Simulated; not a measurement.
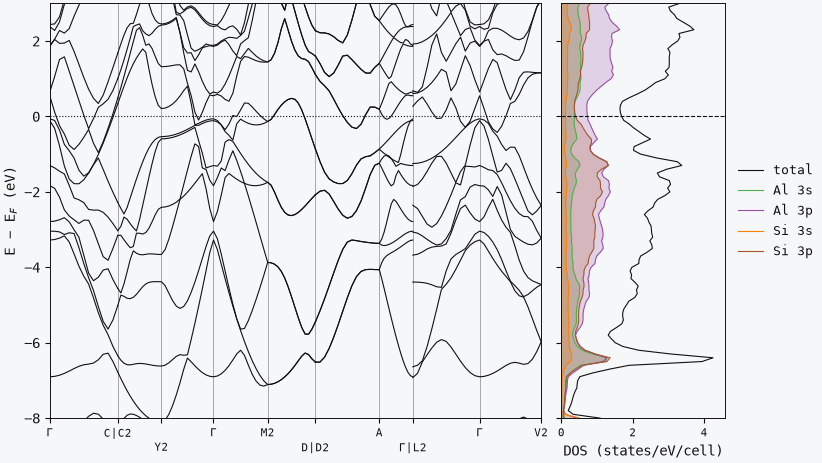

Band structure and density of states. Energies are counted from the Fermi level. The partial curves are projected on Löwdin-orthogonalised atomic shells.

The input:

```
crystal:
  lattice:
    - [4.3696288292, -1.9710200861, 0.0261164396]
    - [4.3696288292, 1.9710200861, 0.0261164396]
    - [-1.7952203028, 0.0, 6.5546771638]
  atoms:
    - { symbol: Al, position: [0.5730562691, 0.071271286, 0.3563010465] }
    - { symbol: Al, position: [0.071271286, 0.5730562691, 0.8563010465] }
    - { symbol: Al, position: [0.2576679298, 0.7554113026, 0.2517963151] }
    - { symbol: Al, position: [0.7554113026, 0.2576679298, 0.7517963151] }
    - { symbol: Si, position: [0.9269208006, 0.4254420749, 0.142187843] }
    - { symbol: Si, position: [0.4254420749, 0.9269208006, 0.642187843] }
basis:
  ecutwfc: 420
kpoints:
  mp_grid: { grid: [10, 10, 6] }
  band_path:
    path:
      - [[0.0, 0.0, 0.0], [-0.30450368, 0.30450368, 0.0]]
      - [[0.30450368, 0.69549632, 0.0], [0.5, 0.5, 0.0], [0.0, 0.0, 0.0], [0.5, 0.5, -0.5], [0.28639362, 0.71360638, -0.5]]
      - [[-0.28639362, 0.28639362, -0.5], [0.0, 0.0, -0.5], [0.0, 0.0, 0.0]]
      - [[0.0, 0.5, -0.5], [0.0, 0.0, 0.0], [0.0, 0.5, 0.0]]
    npoints: 14
hamiltonian:
  xc: pbe
scf:
  occupations: { method: gaussian, width: 0.1 }
  n_extra_bands: 15
output:
  forces: true
  stress: true
  eigenvalues: true
  populations: true
  dos: { projected: true, de: 0.02, nscf_kmesh: { grid: [12, 12, 8] } }
  bader: true
  write_density: true
  write_potential: true
  elf: true
  volumetric_format: npy
```

Command:
```bash
dft run input.yaml --threads 1 --pin off --max-ram 2048MiB --backend cpu --events-out ev --progress --plain --runs-dir out
```

Q: Metal, semiconductor or insulator?

A: A metal: 4 bands cross the Fermi level along this path.

Q: Which levels at Γ lie nearest to the Fermi level?

A: At Γ the nearest levels lie 0.06 eV below and 0.55 eV above the Fermi level.

The structure is an invented one, so it need not be a known or stable phase.

Timing: the PBE single point behind this (6 atoms in its input) took 3.1 min (wall time) on one thread of Arm Neoverse V2, with a peak memory of 0.79 GiB. The host was shared, and the program was a development build.
